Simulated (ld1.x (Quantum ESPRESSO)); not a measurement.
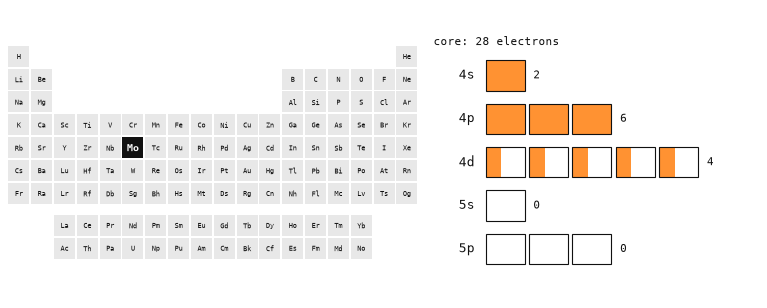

Fig. 1: Left, the place of molybdenum in the periodic table; right, the valence shells of the reference configuration: a box for each of the 2l + 1 orbitals, shaded by the share of the shell that is filled, with the electron count at the right.

## Pseudopotential generation for Mo

System: molybdenum (Mo, Z = 42), core [Ar] 3d10, reference valence 4s2 4p6 4d4 5s0 5p0 (an ion of charge +2), valence charge 14.
Method: PAW potential, BLYP, scalar-relativistic, made with ld1.x (Quantum ESPRESSO) 7.5.

## Input
```
 &input
   title='Mo', zed=42., rel=1, dft='BLYP', iswitch=3,
   config='[Kr] 4d4 5s0 5p0',
   nld=3, rlderiv=2.00, eminld=-8.0, emaxld=5.0, deld=0.04
 /
 &inputp
   pseudotype=3, lpaw=.true., tm=.true., lloc=-1, rcloc=1.50,
   nlcc=.true., new_core_ps=.true., rcore=1.60,
   which_augfun='PSQ', rmatch_augfun_nc=.true.,
   file_pseudopw='Mo.UPF', file_wfcaegen='ae.wfc', file_wfcncgen='nc.wfc', file_beta='beta', file_chi='chi', file_wfcusgen='us.wfc'
 /
6
4S  1  0   2.00   0.00  1.40  1.65  0.0
5S  2  0   0.00   0.00  1.40  1.65  0.0
4P  2  1   6.00   0.00  1.65  1.85  0.0
5P  3  1   0.00   0.00  1.65  1.85  0.0
4D  3  2   4.00   0.00  1.50  1.80  0.0
4D  3  2   0.00  -1.05  1.50  1.80  0.0
 &test
   configts(1)='4s2 4p6 4d4 5s0 5p0'
 /
```

Hardware: 1 CPU thread, shared host.

Command:
```bash
ld1.x < Mo.in > Mo.out
```

## Log
```
     Program LD1 v.7.5
     --------------------------- All-electron run ----------------------------

     Mo
     scalar relativistic calculation

     atomic number is 42.00
     dft =BLYP   lsd =0 sic =0 latt =0  beta=0.20 tr2=1.0E-14
     Exchange-correlation= BLYP
                           (   1   3   1   3   0   0   0)
     mesh =1229 r(mesh) = 100.71859 a.u. xmin = -7.00 dx = 0.01250
     1 Ry =  13.60569312 eV, c = 137.03599908

     n l     nl                  e(Ry)          e(Ha)          e(eV)
     1 0     1S 1( 2.00)     -1458.5898      -729.2949    -19845.1245
     2 0     2S 1( 2.00)      -207.1783      -103.5892     -2818.8046
     2 1     2P 1( 6.00)      -185.3804       -92.6902     -2522.2289
     3 0     3S 1( 2.00)       -36.3748       -18.1874      -494.9040
     3 1     3P 1( 6.00)       -29.2339       -14.6169      -397.7472
     4 0     4S 1( 2.00)        -6.0762        -3.0381       -82.6715
     4 1     4P 1( 6.00)        -4.1623        -2.0811       -56.6308
     3 2     3D 1(10.00)       -17.6097        -8.8049      -239.5927
     4 2     4D 1( 4.00)        -1.5253        -0.7627       -20.7532
     5 0     5S 1( 0.00)        -1.3157        -0.6579       -17.9013
     5 1     5P 1( 0.00)        -0.9471        -0.4736       -12.8865

     final scf error:  2.3E-15 reached in  21 iterations

     Etot =   -8096.668684 Ry,   -4048.334342 Ha, -110160.789427 eV

     Ekin =    8348.839431 Ry,    4174.419715 Ha,  113591.747229 eV
     Encl =  -19457.861678 Ry,   -9728.930839 Ha, -264737.694814 eV
     Eh   =    3259.346373 Ry,    1629.673186 Ha,   44345.666528 eV
     Exc  =    -246.992810 Ry,    -123.496405 Ha,   -3360.508371 eV

     normalization and overlap integrals

     s(1S/1S) =  1.000000  <r> =   0.0352  <r2> =    0.0017  r(max) =   0.0229
     s(2S/2S) =  1.000000  <r> =   0.1537  <r2> =    0.0279  r(max) =   0.1303
     s(2P/2P) =  1.000000  <r> =   0.1339  <r2> =    0.0219  r(max) =   0.1041
     s(3S/3S) =  1.000000  <r> =   0.4290  <r2> =    0.2109  r(max) =   0.3819
     s(3P/3P) =  1.000000  <r> =   0.4307  <r2> =    0.2159  r(max) =   0.3771
     s(4S/4S) =  1.000000  <r> =   1.1026  <r2> =    1.3779  r(max) =   0.9874
     s(4P/4P) =  1.000000  <r> =   1.2265  <r2> =    1.7237  r(max) =   1.0643
     s(3D/3D) =  1.000000  <r> =   0.4153  <r2> =    0.2075  r(max) =   0.3206
     s(4D/4D) =  1.000000  <r> =   1.7371  <r2> =    3.6067  r(max) =   1.3496
     s(5S/5S) =  1.000000  <r> =   2.9402  <r2> =    9.7020  r(max) =   2.6178
     s(5P/5P) =  1.000000  <r> =   3.5181  <r2> =   13.9114  r(max) =   3.1184

     ------------------------ End of All-electron run ------------------------

     --------------------- Generating PAW atomic setup --------------------

      Generating local potential from pseudized AE potential:
      Matching radius rcloc =   1.5000

      Local pseudo, rcloc= 1.510 Estimated cut-off energy=    10.51 Ry

      Computing core charge for nlcc:

       r > 1.61 : true rho core
      Core charge pseudized with two Bessel functions
      Integrated core pseudo-charge :   0.17
      Wfc-us  4S rcutus= 1.669  Estimated cut-off energy=    19.38 Ry
      Wfc-us  5S rcutus= 1.669  Estimated cut-off energy=    38.69 Ry
      Wfc-us  4P rcutus= 1.845  Estimated cut-off energy=    24.80 Ry
      Wfc-us  5P rcutus= 1.845  Estimated cut-off energy=    45.62 Ry
      Wfc-us  4D rcutus= 1.799  Estimated cut-off energy=    35.31 Ry
      Wfc-us  4D rcutus= 1.799  Estimated cut-off energy=    36.90 Ry

     Required augmentation: PSQ   radius:    1.850000

     Q pseudized with Bessel functions
     Expected ecutrho=     192.9474 due to l1=  1   l2=  2

     Estimated PAW energy = -362.533822 Ryd

     The PAW screened D coefficients
    11.48457     5.38410     0.00000     0.00000     0.00000     0.00000
     5.38410     2.44690     0.00000     0.00000     0.00000     0.00000
     0.00000     0.00000     1.00375     1.40170     0.00000     0.00000
     0.00000     0.00000     1.40170     0.73310     0.00000     0.00000
     0.00000     0.00000     0.00000     0.00000    -0.03550    -0.02237
     0.00000     0.00000     0.00000     0.00000    -0.02237    -0.01225

     The PAW descreened D coefficients (US)
     0.70771    -0.21191     0.00000     0.00000     0.00000     0.00000
    -0.21191    -0.73174     0.00000     0.00000     0.00000     0.00000
     0.00000     0.00000     1.83325    -0.21127     0.00000     0.00000
     0.00000     0.00000    -0.21127    -1.33003     0.00000     0.00000
     0.00000     0.00000     0.00000     0.00000     0.90646     0.65804
     0.00000     0.00000     0.00000     0.00000     0.65804     0.48011

     ------------------- End of pseudopotential generation -------------------

     --------------------------- All-electron run ----------------------------

     Mo
     scalar relativistic calculation

     atomic number is 42.00
     dft = SLA  LYP  B88  BLYP   lsd =0 sic =0 latt =0  beta=0.20 tr2=1.0E-14
     Exchange-correlation=  SLA  LYP  B88  BLYP
                           (   1   3   1   3   0   0   0)
     mesh =1229 r(mesh) = 100.71859 a.u. xmin = -7.00 dx = 0.01250
     1 Ry =  13.60569312 eV, c = 137.03599908

     n l     nl                  e(Ry)          e(Ha)          e(eV)
     1 0     1S 1( 2.00)     -1458.5898      -729.2949    -19845.1245
     2 0     2S 1( 2.00)      -207.1783      -103.5892     -2818.8046
     2 1     2P 1( 6.00)      -185.3804       -92.6902     -2522.2289
     3 0     3S 1( 2.00)       -36.3748       -18.1874      -494.9040
     3 1     3P 1( 6.00)       -29.2339       -14.6169      -397.7472
     4 0     4S 1( 2.00)        -6.0762        -3.0381       -82.6715
     4 1     4P 1( 6.00)        -4.1623        -2.0811       -56.6308
     3 2     3D 1(10.00)       -17.6097        -8.8049      -239.5927
     4 2     4D 1( 4.00)        -1.5253        -0.7627       -20.7532
     5 0     5S 1( 0.00)        -1.3157        -0.6579       -17.9013
     5 1     5P 1( 0.00)        -0.9471        -0.4736       -12.8865

     final scf error:  2.3E-15 reached in  21 iterations

     Etot =   -8096.668684 Ry,   -4048.334342 Ha, -110160.789427 eV

     Ekin =    8348.839431 Ry,    4174.419715 Ha,  113591.747229 eV
     Encl =  -19457.861678 Ry,   -9728.930839 Ha, -264737.694814 eV
     Eh   =    3259.346373 Ry,    1629.673186 Ha,   44345.666528 eV
     Exc  =    -246.992810 Ry,    -123.496405 Ha,   -3360.508371 eV

     normalization and overlap integrals

     s(1S/1S) =  1.000000  <r> =   0.0352  <r2> =    0.0017  r(max) =   0.0229
     s(2S/2S) =  1.000000  <r> =   0.1537  <r2> =    0.0279  r(max) =   0.1303
     s(2P/2P) =  1.000000  <r> =   0.1339  <r2> =    0.0219  r(max) =   0.1041
     s(3S/3S) =  1.000000  <r> =   0.4290  <r2> =    0.2109  r(max) =   0.3819
     s(3P/3P) =  1.000000  <r> =   0.4307  <r2> =    0.2159  r(max) =   0.3771
     s(4S/4S) =  1.000000  <r> =   1.1026  <r2> =    1.3779  r(max) =   0.9874
     s(4P/4P) =  1.000000  <r> =   1.2265  <r2> =    1.7237  r(max) =   1.0643
     s(3D/3D) =  1.000000  <r> =   0.4153  <r2> =    0.2075  r(max) =   0.3206
     s(4D/4D) =  1.000000  <r> =   1.7371  <r2> =    3.6067  r(max) =   1.3496
     s(5S/5S) =  1.000000  <r> =   2.9402  <r2> =    9.7020  r(max) =   2.6178
     s(5P/5P) =  1.000000  <r> =   3.5181  <r2> =   13.9114  r(max) =   3.1184

     ------------------------ End of All-electron run ------------------------

     Computing logarithmic derivative in   2.00091
     Message from routine run_pseudo:
     Warning: convergence not achieved
     Computing logarithmic derivative in   2.00091
     Computing the partial wave expansion
     R is outside the sphere for l=    0 j= 0.00
     R is outside the sphere for l=    0 j= 0.00
     R is outside the sphere for l=    1 j= 0.00
     R is outside the sphere for l=    1 j= 0.00
     R is outside the sphere for l=    2 j= 0.00
     R is outside the sphere for l=    2 j= 0.00

     ---------------------- Testing the pseudopotential ----------------------

     Mo
     scalar relativistic calculation

     atomic number is 42.00   valence charge is 14.00
     dft = SLA  LYP  B88  BLYP   lsd =0 sic =0 latt =0  beta=0.20 tr2=1.0E-14
     mesh =1229 r(mesh) = 100.71859 xmin = -7.00 dx = 0.01250

     n l     nl             e AE (Ry)        e PS (Ry)    De AE-PS (Ry)
     1 0     4S   1( 2.00)       -6.07624       -6.07624       -0.00000
     2 1     4P   1( 6.00)       -4.16228       -4.16229        0.00000
     3 2     4D   1( 4.00)       -1.52533       -1.52533        0.00000
     2 0     5S   1( 0.00)       -1.31572       -1.31572       -0.00001
     3 1     5P   1( 0.00)       -0.94714       -0.94713       -0.00001

     eps = 9.2E-09  iter =201

     Etot =   -8096.668684 Ry,   -4048.334342 Ha, -110160.789427 eV
     Etotps =  -362.533827 Ry,    -181.266913 Ha,   -4932.523996 eV

     Ekin =     190.955877 Ry,      95.477939 Ha,    2598.087064 eV
     Encl =    -401.993781 Ry,    -200.996891 Ha,   -5469.404026 eV
     Ehrt =      95.496885 Ry,      47.748443 Ha,    1299.301312 eV
     Ecxc =    -246.992808 Ry,    -123.496404 Ha,   -3360.508346 eV
     (Ecc =      -0.094944 Ry,      -0.047472 Ha,      -1.291780 eV)

     ---------------------- End of pseudopotential test ----------------------
```

## What the run reported

| quantity | value |
| --- | --- |
| outcome | not converged |
| wall time | 1.5 s |

## Diagnosis

The pseudo-atom did not reach self-consistency.
